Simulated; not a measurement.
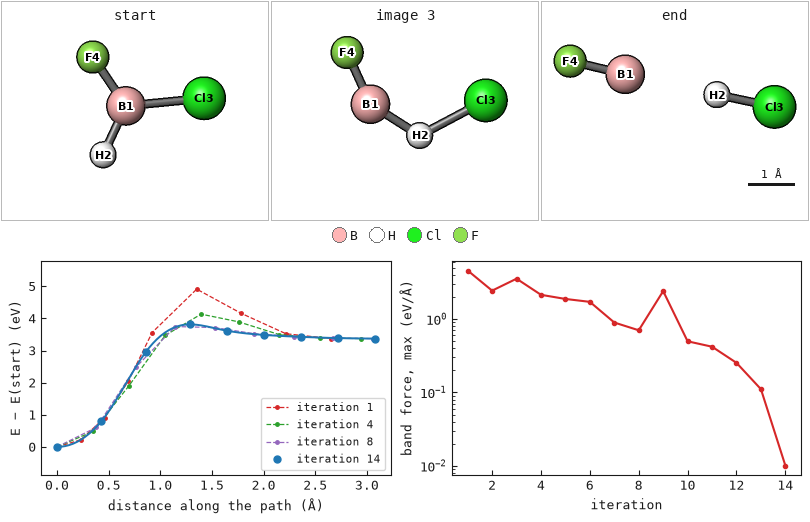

A search for the minimum-energy path of BHClF by the nudged elastic band. Images are numbered from 0 (start) to 8 (end). The plot follows the band through its iterations. A ball-and-stick model, seen face on.

Method: RKS PBE0-D4/6-31G*. Run with 7 movable images; climbing image; force threshold 0.05 eV/Å; iteration limit 60; starting path through a guess of the saddle point.

How did the profile develop, and is the result final?

Answer. The result is final at these settings. The band converged in 14 iterations. The largest component of the band force went from 4.6 to 0.01 eV/Å. The climbing image converged on the top of the path. Its vibrational analysis gives one imaginary mode (813i cm⁻¹), as a transition state must have. The first iteration put the highest image at 4.91 eV. The highest point, image 3, lies 3.81 eV above the start and 0.44 eV above the end; the end is at +3.37 eV relative to the start.

Cost: 100 s on 1 thread of Arm Neoverse V1 (shared host), peak memory 0.096 GiB.
